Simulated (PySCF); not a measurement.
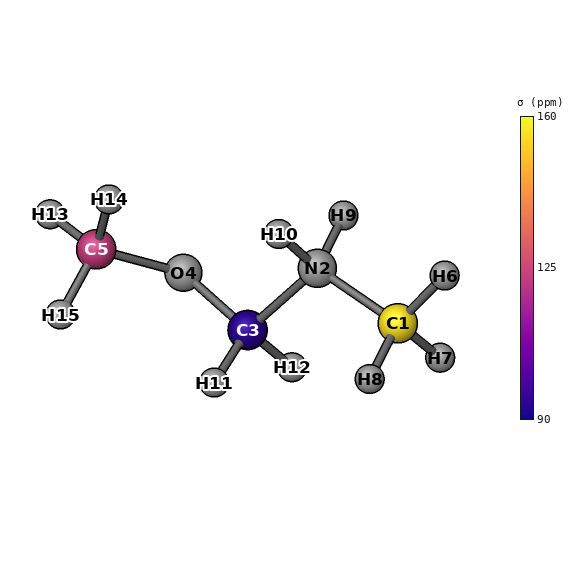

Atoms are coloured by their isotropic NMR shieldings (C only, the others grey). State: charge +1, singlet. Geometry: an end point of a reaction path computed with GFN2-xTB. Level of theory: GIAO PBE0/pcSseg-1 NMR shielding, non-relativistic, gas phase (PySCF 2.14.0).

List the isotropic NMR shieldings of the C atoms.

| atom | σ (ppm) |
| --- | --- |
| C1 | 156.1 |
| C3 | 93.7 |
| C5 | 123.4 |

Timing: the PBE0/pcSseg-1 NMR shielding run behind this (15 atoms in its input) took 37 s of wall time on one thread (processor not recorded).
